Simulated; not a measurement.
## Run report: ReP2, geometry relaxation

- system: ReP2 (Fd-3m, 6 atoms in the cell)
- method: DFT, PBE, plane waves, PAW

The structure was made by swapping elements on the sites of another compound; it need not be a known phase.

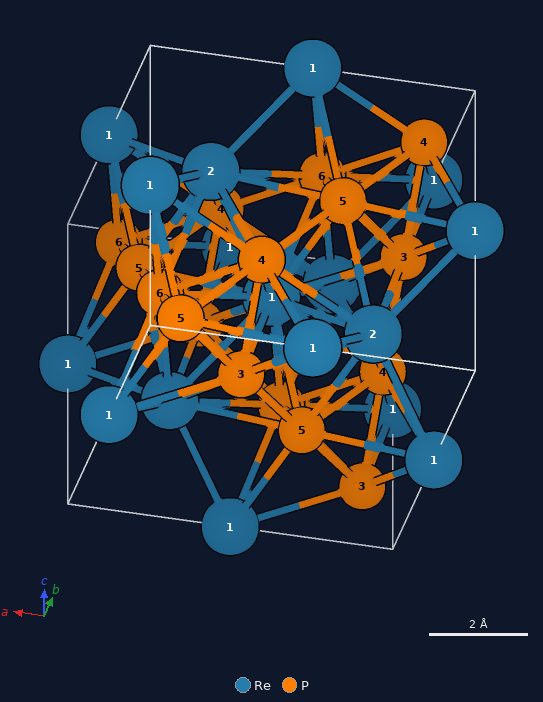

*The input geometry (ball-and-stick view of the cell 4 times as large as that of the calculation, set on its symmetry axes, seen at an oblique angle; atoms are numbered from 1 in the order of the input).*

Near neighbours in the crystal (not all of them lie inside the picture): Re has 12 P at 2.85 Å and 4 Re at 2.98 Å; P has 6 P at 2.43 Å and 6 Re at 2.85 Å.

**Input**
```yaml
crystal:
  lattice:
    - [0.0, 3.4397310084, 3.4397310084]
    - [3.4397310084, 0.0, 3.4397310084]
    - [3.4397310084, 3.4397310084, 0.0]
  atoms:
    - { symbol: Re, position: [0.5, 0.5, 0.5] }
    - { symbol: Re, position: [0.75, 0.75, 0.75] }
    - { symbol: P, position: [0.125, 0.125, 0.125] }
    - { symbol: P, position: [0.625, 0.125, 0.125] }
    - { symbol: P, position: [0.125, 0.125, 0.625] }
    - { symbol: P, position: [0.125, 0.625, 0.125] }
basis:
  ecutwfc: 420
kpoints:
  mp_grid: { grid: [10, 10, 10] }
hamiltonian:
  xc: pbe
scf:
  occupations: { method: gaussian, width: 0.1 }
  mixing: { algorithm: anderson, beta: 1.5, ndim: 1, preconditioner: none }
  max_iter: 80
output:
  forces: true
  eigenvalues: true
  stress: true
relax:
  adjacent_minimum: "off"
  f_tol: 0.01
  max_steps: 80
  cell: { stress_tol: 0.05 }
```

Hardware: 1 thread of Arm Neoverse V1, 24 GiB of memory available, shared host.

Launched with:
```bash
dft run input.yaml --threads 1 --pin off --max-ram 2560MiB --backend cpu --events-out ev --progress --plain --runs-dir out
```

**Output**
```
Error: invalid value for `scf.mixing.beta`: must be finite and in (0, 1]; got 1.5
```

**Outcome**

| quantity | value |
| --- | --- |
| outcome | refused by the program |
| space group (tolerance 0.01 Å) | Fd-3m (227) |

**What went wrong**

A setting was made wrong on purpose: mixing far too strong (`scf.mixing`). Undamped mixing lets the charge slosh. The program refused the input: “invalid value for `scf.mixing.beta`: must be finite and in (0, 1]; got 1.5”

Timing: the run behind this (6 atoms in its input) lasted 0.03 s of wall time on one thread of Arm Neoverse V1. The machine was shared, and the program was a development build.
